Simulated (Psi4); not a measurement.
## Run report: AsF3, polarizability calculation

- system: AsF3 (arsenic trifluoride)
- method: B3LYP/def2-SVP, RKS (Psi4 1.11)

The geometry comes from this level: PBE0-D4/def2-TZVP.

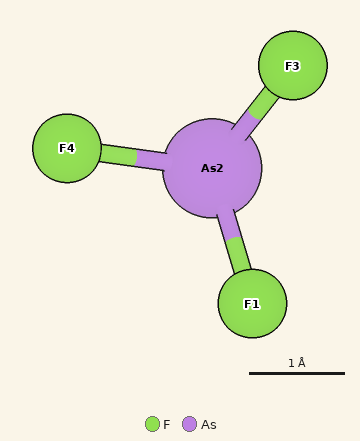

**Figure 1.** The input geometry (ball-and-stick view, seen at a tilt; atoms are numbered from 1 in the order of the input). Bond lengths as drawn: As–F 1.72 Å.

## The input (job.py)
```python
import psi4

psi4.set_memory(1600000000)
psi4.set_num_threads(1)
psi4.set_output_file('asf3.out', False)

m = psi4.geometry("""
0 1
F     -0.445870     0.395590     1.362650
As    -0.461950    -0.457240    -0.125630
F      1.203970    -0.865930    -0.112740
F     -0.296160     0.927580    -1.124280
units angstrom
symmetry c1
""")

psi4.set_options({
    'basis': 'def2-SVP',
    'reference': 'rks',
    'puream': True,
    'scf_type': 'pk',
    'dft_radial_points': 50,
    'dft_spherical_points': 194,
})

e_tot, wfn = psi4.properties('b3lyp', properties=['dipole_polarizabilities'], return_wfn=True)
print('E =', round(e_tot, 9))
```

Machine: 1 thread of Intel Xeon @ 2.70GHz, 189 GiB of memory available, shared host.

Launch command:
```bash
python job.py
```

## What the program printed
```
Psi4 1.11 release

   => Loading Basis Set <=

    Name: DEF2-SVP
    Role: ORBITAL
    Keyword: BASIS

         ---------------------------------------------------------
                                   SCF
                              RKS Reference
                        1 Threads,   1525 MiB Core
         ---------------------------------------------------------

  ==> Geometry <==

    Molecular point group: c1
    Full point group: C1

    Geometry (in Angstrom), charge = 0, multiplicity = 1:

       Center              X                  Y                   Z               Mass
    ------------   -----------------  -----------------  -----------------  -----------------
         F           -0.250035144547     0.589426715660     1.415908040828    18.998403162730
         AS          -0.266115144547    -0.263403284340    -0.072371959172    74.921594570000
         F            1.399804855453    -0.672093284340    -0.059481959172    18.998403162730
         F           -0.100325144547     1.121416715660    -1.071021959172    18.998403162730

  Running in c1 symmetry.

  Rotational constants: A =      0.19405  B =      0.19405  C =      0.13672 [cm^-1]
  Rotational constants: A =   5817.56072  B =   5817.48530  C =   4098.63825 [MHz]
  Nuclear repulsion =  325.340009706749868

  Charge       = 0
  Multiplicity = 1
  Electrons    = 60
  Nalpha       = 30
  Nbeta        = 30

  ==> Algorithm <==

  SCF Algorithm Type is PK.
  DIIS enabled.
  MOM disabled.
  Fractional occupation disabled.
  Guess Type is SAD.
  Energy threshold   = 1.00e-06
  Density threshold  = 1.00e-06
  Integral threshold = 1.00e-12

  ==> Primary Basis <==

  Basis Set: DEF2-SVP
    Blend: DEF2-SVP
    Number of shells: 30
    Number of basis functions: 74
    Number of Cartesian functions: 80
    Spherical Harmonics?: true
    Max angular momentum: 2

  ==> DFT Potential <==

   => LibXC <=

    Version 7.1.2

   => Composite Functional: B3LYP <=

    B3LYP Hyb-GGA Exchange-Correlation Functional

    Deriv               =              1
    GGA                 =           TRUE
    Meta                =          FALSE

    Exchange Hybrid     =           TRUE
    MP2 Hybrid          =          FALSE

   => Exchange Functionals <=

    0.0800   Slater exchange
    0.7200         Becke 88

   => Exact (HF) Exchange <=

    0.2000               HF

   => Correlation Functionals <=

    0.1900   Vosko, Wilk & Nusair (VWN5_RPA)
    0.8100   Lee, Yang & Parr

   => LibXC Density Thresholds  <==

    XC_HYB_GGA_XC_B3LYP:  1.00E-15

   => Molecular Quadrature <=

    Radial Scheme          =       TREUTLER
    Pruning Scheme         =           NONE
    Nuclear Scheme         =       TREUTLER

    Blocking Scheme        =         OCTREE
    BS radius alpha        =              1
    Pruning alpha          =              1
    Radial Points          =             50
    Spherical Points       =            194
    Total Points           =          37776
    Total Blocks           =            346
    Max Points             =            254
    Max Functions          =             72
    Weights Tolerance      =       1.00E-15

  ==> Integral Setup <==

  Using in-core PK algorithm.
   Calculation information:
      Number of atoms:                   4
      Number of AO shells:              30
      Number of primitives:             66
      Number of atomic orbitals:        80
      Number of basis functions:        74

      Integral cutoff                 1.00e-12
      Number of threads:                 1

  Performing in-core PK
  Using 7703400 doubles for integral storage.
  We computed 96417 shell quartets total.
  Whereas there are 108345 unique shell quartets.

  ==> DiskJK: Disk-Based J/K Matrices <==

    J tasked:                  Yes
    K tasked:                  Yes
    wK tasked:                  No
    Memory [MiB]:             1080
    Schwarz Cutoff:          1E-12

  Cached 100.0% of DFT collocation blocks in 0.063 [GiB].

  Minimum eigenvalue in the overlap matrix is 4.0660377223E-02.
  Reciprocal condition number of the overlap matrix is 1.2724591233E-02.
    Using symmetric orthogonalization.

  ==> Pre-Iterations <==

  SCF Guess: Superposition of Atomic Densities via on-the-fly atomic UHF (no occupation information).

   -------------------------
    Irrep   Nso     Nmo
   -------------------------
     A         74      74
   -------------------------
    Total      74      74
   -------------------------

  ==> Iterations <==

                        Total Energy        Delta E     RMS |[F,P]|

   @RKS iter SAD: -2531.54056586616980   -2.53154e+03   0.00000e+00
   @RKS iter   1: -2534.17639623970263   -2.63583e+00   2.95008e-02 ADIIS/DIIS
   @RKS iter   2: -2534.15516348739357    2.12328e-02   3.33599e-02 ADIIS/DIIS
   @RKS iter   3: -2534.99267733296301   -8.37514e-01   1.35191e-03 ADIIS/DIIS
   @RKS iter   4: -2534.99227584056507    4.01492e-04   1.42329e-03 ADIIS/DIIS
   @RKS iter   5: -2534.99589964398183   -3.62380e-03   8.28399e-05 DIIS
   @RKS iter   6: -2534.99591158168187   -1.19377e-05   7.10186e-06 DIIS
   @RKS iter   7: -2534.99591169397900   -1.12297e-07   8.21150e-07 DIIS
  Energy and wave function converged.

  ==> Post-Iterations <==

   Electrons on quadrature grid:
      Ntotal   =   59.9999708631 ; deviation = -2.914e-05

    Orbital Energies [Eh]
    ---------------------

    Doubly Occupied:

       1A   -425.929696     2A    -53.934196     3A    -48.236566
       4A    -48.236566     5A    -48.234761     6A    -24.697354
       7A    -24.697224     8A    -24.697194     9A     -7.113465
      10A     -5.174369    11A     -5.174368    12A     -5.167517
      13A     -1.765778    14A     -1.765764    15A     -1.759436
      16A     -1.759429    17A     -1.755997    18A     -1.207085
      19A     -1.161729    20A     -1.161699    21A     -0.656955
      22A     -0.514791    23A     -0.514763    24A     -0.486145
      25A     -0.448025    26A     -0.447987    27A     -0.421780
      28A     -0.421769    29A     -0.413513    30A     -0.346608

    Virtual:

      31A     -0.032113    32A     -0.032107    33A      0.052737
      34A      0.182510    35A      0.377687    36A      0.381965
      37A      0.381968    38A      0.462698    39A      0.462712
      40A      0.478266    41A      0.678429    42A      0.678439
      43A      1.145890    44A      1.145903    45A      1.160994
      46A      1.184233    47A      1.184299    48A      1.224316
      49A      1.298744    50A      1.323847    51A      1.323873
      52A      1.638669    53A      1.638710    54A      1.821880
      55A      2.609221    56A      2.609259    57A      2.642966
      58A      2.652540    59A      2.652544    60A      3.005868
      61A      3.027229    62A      3.027362    63A      3.047549
      64A      3.047695    65A      3.048415    66A      3.049150
      67A      3.094571    68A      3.095225    69A      3.221614
      70A      3.272690    71A      3.272856    72A      3.344403
      73A      3.473469    74A      3.473672

    Final Occupation by Irrep:
              A
    DOCC [    30 ]
    NA   [    30 ]
    NB   [    30 ]

  @RKS Final Energy: -2534.99591169397900

   => Energetics <=

    Nuclear Repulsion Energy =            325.3400097067498677
    One-Electron Energy =               -4178.8990310062581557
    Two-Electron Energy =                1410.8502270766578022
    DFT Exchange-Correlation Energy =     -92.2871174711285533
    Empirical Dispersion Energy =           0.0000000000000000
    VV10 Nonlocal Energy =                  0.0000000000000000
    Total Energy =                      -2534.9959116939794512

Computation Completed

Properties will be evaluated at   0.000000,   0.000000,   0.000000 [a0]

Properties computed using the B3LYP density matrix

 Multipole Moments:

 ------------------------------------------------------------------------------------
     Multipole            Electronic (a.u.)      Nuclear  (a.u.)        Total (a.u.)
 ------------------------------------------------------------------------------------

 L = 1.  Multiply by 2.5417464519 to convert [e a0] to [Debye]
 Dipole X            :         -1.9285556            1.2532689           -0.6752867
 Dipole Y            :         -1.9089062            1.2404974           -0.6684088
 Dipole Z            :         -0.5246699            0.3408356           -0.1838343
 Magnitude           :                                                    0.9677694

 ------------------------------------------------------------------------------------

         ---------------------------------------------------------
                       CPSCF Linear Response Solver
         ---------------------------------------------------------

   ==> Requested Responses <==

    Dipole polarizabilities

   ==> Coupled-Perturbed RKS Solver <==

    Maxiter             =         100
    Convergence         =   1.000E-06
    Number of equations =           3
   -----------------------------------------------------
     Iter   Residual RMS      Max RMS  Remain  Time [s]
   -----------------------------------------------------
    Guess      2.817e+00    2.888e+00       3         1
        1      1.468e+00    1.511e+00       3         1
        2      2.566e-01    2.584e-01       3         1
        3      7.774e-02    9.272e-02       3         2
        4      2.088e-02    2.173e-02       3         2
        5      4.603e-03    4.810e-03       3         3
        6      1.164e-03    1.432e-03       3         3
        7      2.208e-04    2.330e-04       3         3
        8      3.547e-05    3.746e-05       3         4
        9      1.419e-05    1.560e-05       3         4
       10      2.520e-06    2.681e-06       3         4
       11      3.027e-07    3.402e-07       0         4
   -----------------------------------------------------

    Solver has converged.

   ==> Response Properties <==

    => Dipole polarizabilities <=

              X          Y          Z
    ----- ---------- ---------- ----------
      X     21.55884   -1.98216   -0.54451
      Y     -1.98216   21.59961   -0.53900
      Z     -0.54451   -0.53900   23.41360

	total time  =          6 seconds =       0.10 minutes
```

## Standard output
```
E = -2534.995911694
```

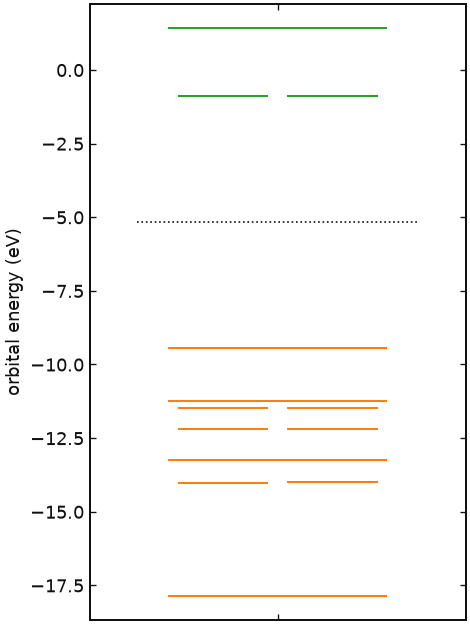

**Figure 2.** Orbital energies near the frontier; the dotted line parts filled from empty levels, and levels within 0.02 eV of each other stand side by side. Highest filled −9.43 eV, lowest empty −0.87 eV, 8.56 eV apart.

## Results in brief

```tsv
quantity	value
outcome	converged
total energy	−2534.995912 hartree
basis functions	74
HOMO	−9.43 eV
LUMO	−0.87 eV
dipole moment	2.46 D
wall time	8.4 s
peak memory	0.33 GiB
```
